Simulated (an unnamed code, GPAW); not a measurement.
# C2 in line between two Al chains: relaxation, then transmission at several levels, part 2 of 4

Wanted: T(E) of C2 in line between two Al chains at a relaxed geometry in two programs, beside the unrelaxed structure.

GPAW 26.7.0 and the unnamed code; unnamed-code plane waves; relaxation of the junction with the lead ends held (the session's first sound run).

So far. Step 2 (Relaxing the atoms): The relaxation lowered the energy of the cell by 0.847 eV.

### 3. Plane-wave reference (PBE)

Plane waves give the reference curve, free of the bias of atom-centred orbitals.

This step: unnamed-code plane waves; Landauer transmission by layers, zero bias (unnamed code).

The input, input.yaml:

```yaml
crystal:
  lattice:
    - [9.0, 0.0, 0.0]
    - [0.0, 9.0, 0.0]
    - [0.0, 0.0, 35.9508]
  atoms:
    - { symbol: Al, position: [0.5, 0.5, 0.0333789512] }
    - { symbol: Al, position: [0.5, 0.5, 0.1001368537] }
    - { symbol: Al, position: [0.5, 0.5, 0.1668947562] }
    - { symbol: Al, position: [0.5, 0.5, 0.2336526586] }
    - { symbol: Al, position: [0.5, 0.5, 0.3004105611] }
    - { symbol: Al, position: [0.4099819831, 0.4128302369, 0.365595677] }
    - { symbol: Al, position: [0.5181179542, 0.5102494377, 0.4290887857] }
    - { symbol: C, position: [0.4959614475, 0.4868406317, 0.4825547344] }
    - { symbol: C, position: [0.5011542147, 0.4863098289, 0.5173062882] }
    - { symbol: Al, position: [0.4837669089, 0.5124132742, 0.5708299959] }
    - { symbol: Al, position: [0.5730923335, 0.3973999749, 0.6343858473] }
    - { symbol: Al, position: [0.5, 0.5, 0.6995894389] }
    - { symbol: Al, position: [0.5, 0.5, 0.7663473414] }
    - { symbol: Al, position: [0.5, 0.5, 0.8331052438] }
    - { symbol: Al, position: [0.5, 0.5, 0.8998631463] }
    - { symbol: Al, position: [0.5, 0.5, 0.9666210488] }
kpoints:
  mp_grid: { grid: [1, 1, 2] }
hamiltonian:
  xc: pbe
scf:
  occupations: { method: fermi_dirac, width: 0.1 }
output:
  transmission:
    leads: [[0, 1]]
    e_range: [-2, 2]
    de: 0.025
    kmesh: [1, 1]
    reduced_basis: true
  write_potential: true
  write_density: true
  volumetric_format: npy
```

Run with:

```bash
dft run input.yaml --threads 4 --pin off --max-ram 8192MiB --backend cpu --events-out ev --progress --plain --runs-dir out
```

Numbers of over 12 decimals in the logs are rounded to 6 here.

Output:

```text
[...]
Crystal: 16 atoms, lattice volume = 2912.015 Å³
Basis set: ecut = 420 eV, 56869 PW (Γ)
Bands: 41, of which v1, the nominal top of the filled ones, is band 25 counted from 1 (24 counted from 0)
Symmetry: 1 space group operations
[...]
k-points: 2
[...]
SCF iter   1: F=—  HF=-7998.861500 eV  |F-HF|=—  |Δ(HF+E_count)|=         —  Δρ=2.45e-3  dr2=1.69e0  ethr=1.77e-3  ⟨swp⟩=9.5  Hψ=477  notcnv=0
[...]
SCF iter   9: F=-7998.745154 eV  HF=-7998.745154 eV  |F-HF|=4.27e-8  |Δ(HF+E_count)|=   1.90e-7  Δρ=1.06e-6  dr2=9.58e-8  ethr=2.00e-10  ⟨swp⟩=11.5  Hψ=354  notcnv=0
SCF 1 converged in 9 iterations: F = -7998.745154 eV  dr2 = 9.58e-8
[...]
transmission: 45 of 270 steps passed
transmission: 90 of 270 steps passed
[...]
transmission: 270 of 270 steps passed
WARN: The output density's exchange-correlation potential varies sharply where the density is thin. Do not read a vacuum level from v_tot or v_xc, or from such a field of the output density. On a cell that repeats whose density bears no net charge and no dipole along the vacuum's axis use v_es (v_loc + v_h of the components); under efield.dipole_correction with no amplitude use v_es + v_field, which holds any externa [...]
SCF converged after 9 iterations
Free energy (F): -7998.745154 eV
[...]
Internal energy: -7998.116458 eV  (E = F + TS)
E sigma→0 (E₀):  -7998.430806 eV
Entropy (-TS):   -0.628697 eV (-39.294 meV/atom)
Fermi energy:    -3.030490 eV
[...]
--- Band table (eV) ---
  k-point 0: bands = [... 21 lower, -3.3742, -3.2305, -3.2270, -3.0747, -3.0615, -2.7689, -2.7513, -2.6090, ... 12 higher]
  k-point 1: bands = [... 21 lower, -3.3705, -3.2514, -3.2425, -3.0300, -3.0199, -2.8521, -2.8415, -2.4658, ... 12 higher]
--- Transmission ---
  basis      : 717 plane waves across, 45 finite elements along
  points     : 1, standing for a mesh of 1 x 1
  filling    : by the input's occupations and mesh, since the crystals that have channels conduct as metals do. If one of these is a semiconductor, that mesh has misplaced its level
  energies   : 161 from -2.000000 to 2.000000 eV about the Fermi level, 0.025000 eV apart; the leads are filled to 0.000000 eV, and channels, transmission and decay are at 0.000000 eV
  crystal 0  : Al1, at the sites [0, 1], period 2.4000 Å, over 24.00 Å; its Hamiltonian steps by up to 1.5 meV
    offset         : up to 0.0000 Å between an atom of the period and one for which it stands
    filled         : 15.0 meV over the level at which it is neutral
    channels       : 2.000000e0 a spin
    conductance    : 1.9131e14 S/m² at 300 K; may be off by some 0.0 % by where its bands' edges are placed, 0.0 % from the distance to neutral
  junction   : crystal 0 to crystal 0, 0.70 to 34.25 Å
    transmission   : 2.183095e-1 a spin
    error estimate : 6.565656e-5 a spin from the reduction of the transverse basis, at the most 1.151157e-3 at 0.875000 eV
    conductance    : 2.1182e13 S/m² at 300 K (2.1180e13 on every other energy)
    error estimate : 0.0 % from the energy spacing and 0.0 % from band edges of the leads and from resonances (wavevectors taken as independent; lower de), 0.1 % from the reduction of the transverse basis, 1.3 % from the steps of its leads' Hamiltonians or their offsets (lay more layers), 6.3 % from the distance to neutral
    resistance     : 4.1984e-2 Ω µm² beyond half of each lead's own
```

It took 41 s on 4 threads of Arm Neoverse V1, shared host; peak memory 2.2 GiB.

Reading the cycles: dr2 is the Hartree energy of the density residual (eV), the measure of convergence; HF is the Harris–Foulkes estimate of the energy, which meets the free energy F at convergence.

This step gave:

```yaml
free_energy: -7998.7452 eV
lead_level: 0 eV from the Fermi level
transmission_at_the_fermi_level_one_spin: 0.2183
open_channels_of_the_lead_at_the_fermi_level_one_spin: 2
step_of_the_potential_along_the_lead: 1.5 meV
offset_of_the_lead: 0 Å
filling_of_the_lead_less_its_bulk_value_in_size: 15 meV
conductance: 0.2214 G₀
```

One spin. The transmission, zone mean by energy, zero at the Fermi level:

| energy (eV) | transmission, zone mean |
| --- | --- |
| -2.000 | 0.257 |
| -1.800 | 0.303 |
| -1.600 | 0.211 |
| -1.400 | 0.0527 |
| -1.200 | 0 |
| -1.000 | 0 |
| -0.800 | 0 |
| -0.600 | 0 |
| -0.400 | 0 |
| -0.200 | 0.0732 |
| 0.000 | 0.218 |
| 0.200 | 0.479 |
| 0.400 | 0.832 |
| 0.600 | 1.06 |
| 0.800 | 1.34 |
| 1.000 | 1.71 |
| 1.200 | 1.79 |
| 1.225 | 1.79 |
| 1.400 | 1.74 |
| 1.600 | 1.60 |
| 1.800 | 1.44 |
| 2.000 | 1.35 |

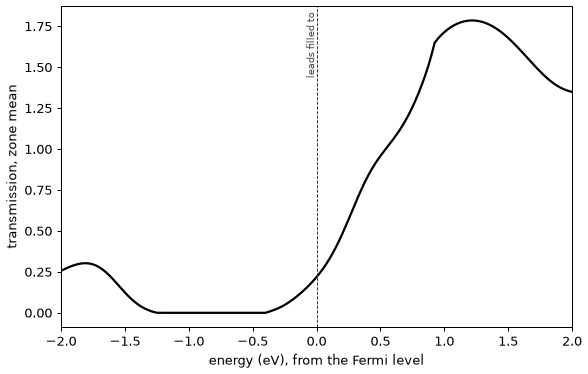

Transmission, zone mean, plotted against energy.

One spin. The open channels, zone mean by energy, zero at the Fermi level:

```
energy (eV)  open channels, zone mean
     -2.000                         1
     -1.500                         1
     -1.000                         0
     -0.500                         0
      0.000                         2
      0.500                         2
      1.000                         3
      1.500                         3
      2.000                         3
```

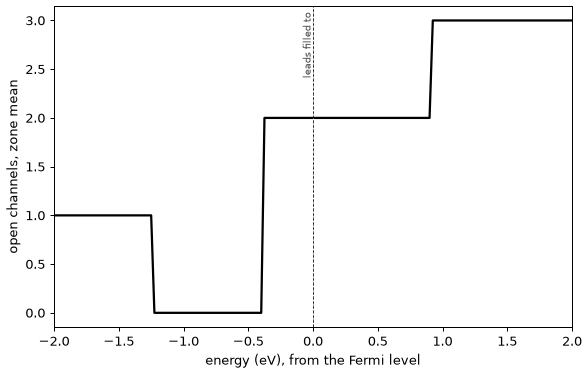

Open channels, zone mean, plotted against energy.

Crystal 0, spin -, k parallel (0, 0); distinct values, listed up to 1.5 1/Å. Im kz of the slowest decaying states against energy, zero at the Fermi level:

```csv
energy (eV),decay 1 (Å⁻¹),decay 2 (Å⁻¹),decay 3 (Å⁻¹),decay 4 (Å⁻¹)
-2.000,0.671,0.671,1.15,1.26
-1.500,0.557,0.557,1.09,1.21
-1.000,0.0791,0.412,0.412,1.03
-0.500,0.116,0.17,0.170,0.964
0.000,0.119,0.894,1.03,1.12
0.500,0.0930,0.817,0.966,1.06
1.000,0.732,0.895,0.994,1.08
1.500,0.635,0.819,0.925,1.02
2.000,0.521,0.734,0.851,0.950
```

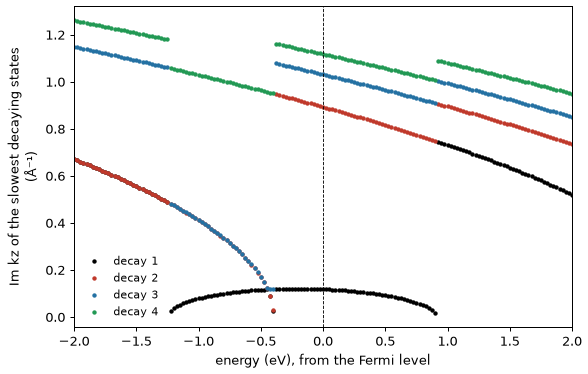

Im kz of the slowest decaying states, plotted against energy.

Crystal 0, spin -, k parallel (0, 0). The Re kz of states that move upwards by energy, zero at the Fermi level:

| energy (eV) | channel 1 (Å⁻¹) | channel 2 (Å⁻¹) | channel 3 (Å⁻¹) |
| --- | --- | --- | --- |
| -2.000 | 1.13 | - | - |
| -1.800 | 1.16 | - | - |
| -1.600 | 1.20 | - | - |
| -1.400 | 1.24 | - | - |
| -1.200 | - | - | - |
| -1.000 | - | - | - |
| -0.800 | - | - | - |
| -0.600 | - | - | - |
| -0.400 | - | - | - |
| -0.200 | 0.235 | 0.236 | - |
| 0.000 | 0.334 | 0.334 | - |
| 0.200 | 0.410 | 0.410 | - |
| 0.400 | 0.474 | 0.474 | - |
| 0.600 | 0.530 | 0.530 | - |
| 0.800 | 0.580 | 0.581 | - |
| 1.000 | -1.26 | 0.627 | 0.627 |
| 1.200 | -1.22 | 0.670 | 0.671 |
| 1.400 | -1.19 | 0.711 | 0.711 |
| 1.600 | -1.16 | 0.750 | 0.750 |
| 1.800 | -1.13 | 0.787 | 0.787 |
| 2.000 | -1.11 | 0.822 | 0.822 |

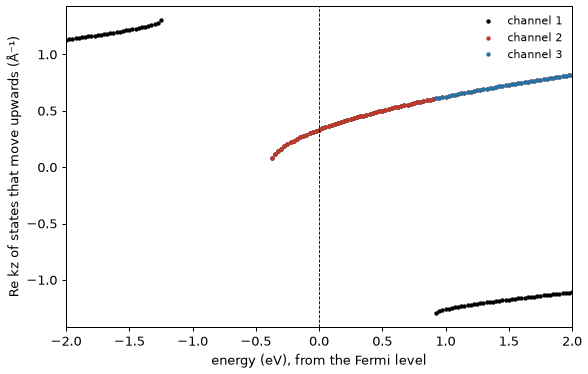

Re kz of states that move upwards, plotted against energy.

The electrostatic potential energy of an electron (with the applied field's), less the Fermi level, planar mean oscillates, so the rows of the table below give means over windows of 2.37 Å about each position, cut where the curve ends. Its first 14 maxima inside the range that stand out by 2 % of the span (Å: eV): 2.4: 3.82, 4.7: 3.82, 7.2: 3.82, 9.6: 3.74, 12.0: 3.66, 14.2: 3.55, 16.7: 3.69, 17.9: 3.82, 19.2: 3.69, 21.7: 3.54, 24.0: 3.66, 26.3: 3.74, 28.7: 3.82, 31.2: 3.82. Its first 14 minima: 1.2: 3.03, 3.6: 3.02, 5.9: 3.03, 8.4: 3.00, 10.8: 2.91, 13.2: 2.94, 15.5: 2.75, 17.3: 3.10, 18.6: 3.10, 20.4: 2.74, 22.8: 2.94, 25.2: 2.91, 27.5: 3.00, 30.0: 3.03.

The electrostatic potential energy of an electron (with the applied field's), less the Fermi level, planar mean by z; means over each step:

```csv
z (Å),"electrostatic potential energy of an electron (with the applied field's), less the Fermi level, planar mean (eV)"
1.19,3.36
3.56,3.36
5.93,3.37
8.29,3.33
10.67,3.25
13.04,3.23
15.41,3.12
17.77,3.42
20.14,3.14
22.52,3.21
24.89,3.23
27.25,3.32
29.62,3.37
32.00,3.36
34.37,3.37
```

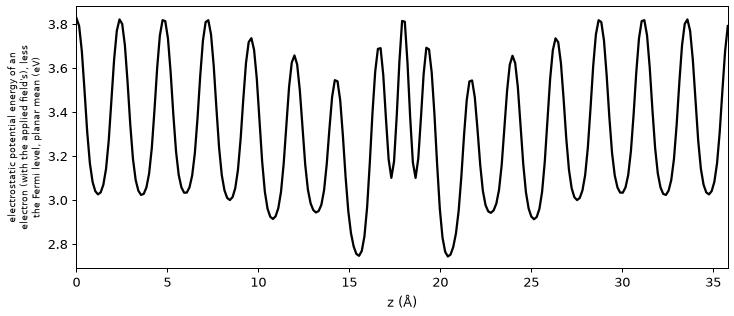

Electrostatic potential energy of an electron (with the applied field's), less the Fermi level, planar mean against z.

The valence density, planar mean oscillates, so the rows of the table below give means over windows of 2.44 Å about each position, cut where the curve ends. Its maxima inside the range that stand out by 2 % of the span (Å: e/Å³): 2.4: 0.0176, 4.7: 0.0176, 7.1: 0.0177, 9.3: 0.0175, 11.8: 0.0175, 14.5: 0.0186, 18.0: 0.0429, 21.5: 0.0186, 24.1: 0.0175, 26.6: 0.0175, 28.8: 0.0177, 31.2: 0.0176, 33.6: 0.0176. Its minima: 1.2: 0.0126, 3.6: 0.0126, 5.9: 0.0127, 8.4: 0.0129, 10.7: 0.0128, 13.2: 0.0142, 15.7: 0.0108, 20.3: 0.0108, 22.8: 0.0142, 25.3: 0.0128, 27.5: 0.0129, 30.0: 0.0127, 32.4: 0.0126, 34.8: 0.0126.

The valence density, planar mean by z; means over each step:

```csv
z (Å),"valence density, planar mean (e/Å³)"
1.22,0.0155
3.66,0.0155
6.10,0.0155
8.54,0.0155
10.98,0.0155
13.42,0.0164
15.86,0.0177
18.30,0.0371
20.74,0.0152
23.18,0.0162
25.62,0.0155
28.06,0.0156
30.50,0.0155
32.94,0.0154
35.38,0.0146
```

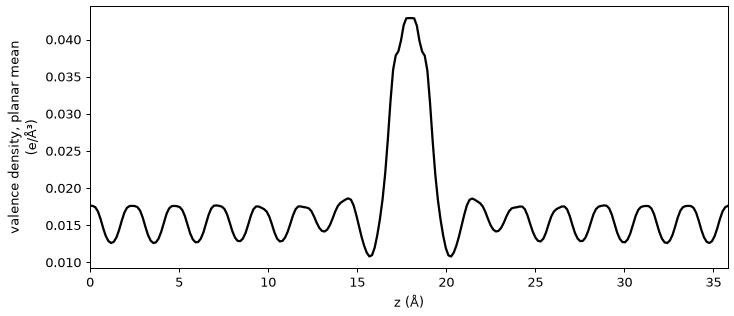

Valence density, planar mean, plotted against z.

The largest of the program's own error estimates on the conductance is 6.3 %. T at the Fermi level is 0.218 of 2 open channels a spin.

[end of part 2 of 4]

[Logs are printed without paths, hosts, clocks, repeated set-up lines and the standing remarks that a program may print on its own settings, such as how far it seeks lower states.]

[Hosts, paths, dates, database ids (printed as entryN), source tags and the programs' standing remarks are cut or masked in the printed files.]
